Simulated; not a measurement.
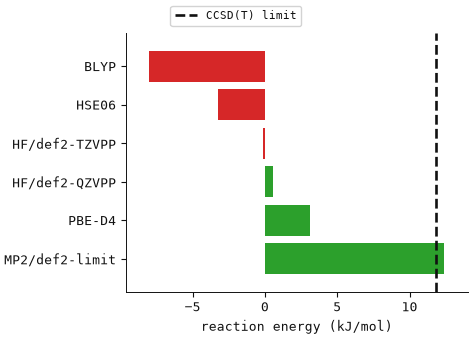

Electronic reaction energy of Si₃NH₆Cl ([SiH3]N([SiH3])[Si]Cl) [singlet] + H₂S (S) → SiHSCl (S[Si]Cl) [singlet] + Si₂NH₇ ([SiH3]N[SiH3]) (SMILES in brackets) at several levels (functionals in def2-TZVPP unless a basis is named), isolated molecules at PBE0-D4 triple-zeta geometries, minima by their frequencies, no zero-point or thermal terms. The line is frozen-core CCSD(T) at the basis limit (MP2 extrapolated from triple and quadruple zeta, plus CCSD(T) less MP2 in a smaller set). No dispersion term is added to BLYP and HSE06. The limit lies 4.1 kJ/mol from CCSD(T)/def2-TZVPP, so the line itself is uncertain by a part of that.

What range do the values span, the line included?

Answer. From −8.0 kJ/mol (BLYP) to 12.4 kJ/mol (MP2/def2-limit).

Which level comes closest to the line (CCSD(T) limit), and which misses most?

Answer. Closest MP2/def2-limit (12.4 kJ/mol), against 11.8 kJ/mol; farthest BLYP (−8.0 kJ/mol).

Caveats: one conformer of each flexible molecule.
